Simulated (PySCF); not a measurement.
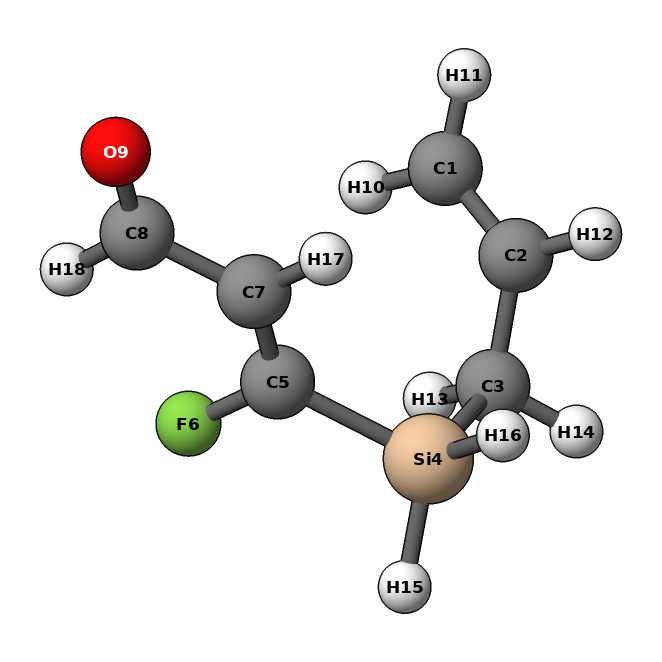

Computed geometry: GFN2-xTB optimisation. No frequency run is at hand to confirm it as a minimum. Properties computed with GIAO PBE0/pcSseg-1 NMR shielding, non-relativistic, gas phase (PySCF 2.14.0). Principal shieldings σ11 ≤ σ22 ≤ σ33, span Ω = σ33 − σ11, skew κ = 3(σiso − σ22)/Ω.

Give the shielding tensors of the O atoms.

```tsv
atom	σ11	σ22	σ33	σiso	Ω	κ
O9	−1085.9	−417.0	389.3	−371.2	1475.1	0.09
```

Shieldings and span in ppm.

The geometry is semi-empirical. Around Si such bond lengths and angles can be off by a tenth of an ångström or more and by several degrees, and values that hang on the shape move with them.

Cost: the PBE0/pcSseg-1 NMR shielding run behind this (18 atoms in its input) took 86 s of wall time on one thread of Arm Neoverse N1, with a peak memory of 0.93 GiB. The host was shared with other jobs.
